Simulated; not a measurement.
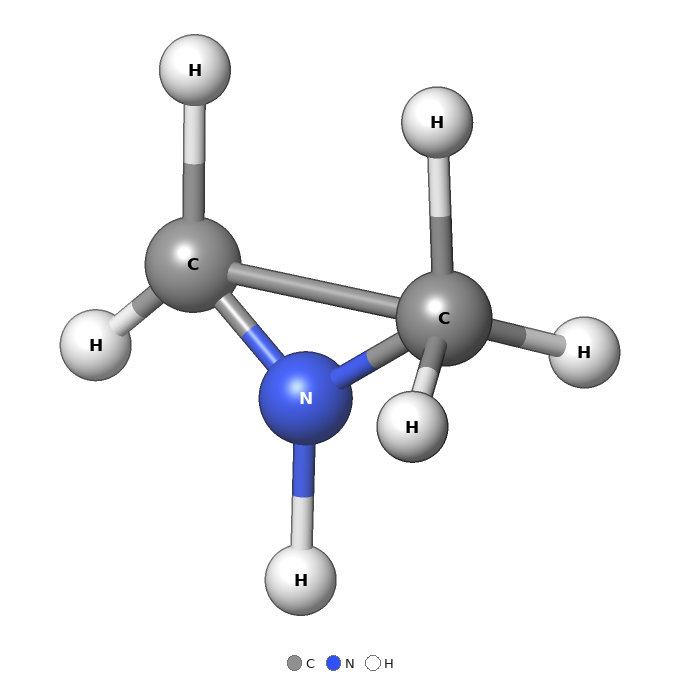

The picture shows the input geometry.

Input:

```yaml
crystal:
  periodic: [false, false, false]
  atoms:
    - {symbol: C, position_ang: [-0.284161, 0.423763, -0.803081]}
    - {symbol: N, position_ang: [-0.043651, 0.479700, 0.202938]}
    - {symbol: C, position_ang: [0.233814, -0.573311, 0.484835]}
    - {symbol: H, position_ang: [-0.295289, -0.477157, -1.553308]}
    - {symbol: H, position_ang: [-0.476309, 1.276520, -0.906283]}
    - {symbol: H, position_ang: [-0.040399, 1.338038, 0.890043]}
    - {symbol: H, position_ang: [0.204467, -1.437237, -0.308609]}
    - {symbol: H, position_ang: [-0.564416, -0.694528, 1.226003]}
    - {symbol: H, position_ang: [1.265944, -0.335787, 0.767462]}
basis:
  gaussian: {orbitals: def2-SVP}
total_charge: 1
hamiltonian: {xc: pbe, dispersion: d4}
relax: {f_tol: 0.03, max_steps: 250}
```

Command:

```sh
dft run in.yaml --threads 2 --pin off --events-out ev --progress --plain --max-ram 4352MiB
```

What the program printed (its end):

```
836 factors; their error is unknown
mean field -3646.83365909 eV, -134.0186650589 hartree, gradient 2.5e-5 eV, S^2 0.000000; 1 other end points of the search recorded, 0 dependent functions left out
the calculation of the forces begins
reference -3646.83368690 eV, -134.0186660810 hartree; 12, 12 occupied and 60, 60 virtual orbitals, 836 factors
Total energy: -3646.91853201 eV, -134.0217840810 hartree
Atom 0 at    -0.409326     0.691102    -1.094891 Å, force    -0.000356     0.004255     0.002422 eV/Å
Atom 1 at    -0.064276     0.490968     0.128294 Å, force    -0.000009    -0.000724    -0.000371 eV/Å
Atom 2 at     0.336368    -0.778313     0.734624 Å, force     0.000499    -0.005186    -0.001225 eV/Å
Atom 3 at    -0.420689    -0.155059    -1.804172 Å, force    -0.000327    -0.002190    -0.003453 eV/Å
Atom 4 at    -0.690822     1.705714    -1.424847 Å, force     0.000795    -0.001912     0.002030 eV/Å
Atom 5 at    -0.065229     1.307137     0.765089 Å, force    -0.000946     0.002083    -0.003168 eV/Å
Atom 6 at     0.305473    -1.584944    -0.019412 Å, force    -0.000588     0.004265     0.000458 eV/Å
Atom 7 at    -0.353108    -1.006301     1.572499 Å, force    -0.000768    -0.000544     0.001916 eV/Å
Atom 8 at     1.361608    -0.670303     1.142816 Å, force     0.001700    -0.000047     0.001391 eV/Å
Dipole moment:    -0.066783     0.246821    -0.073500 e Å
```

Run time: the run behind this (9 atoms in its input) took 10 s (wall time) on 2 threads of Arm Neoverse V1. The host was shared, and the program was a development build.
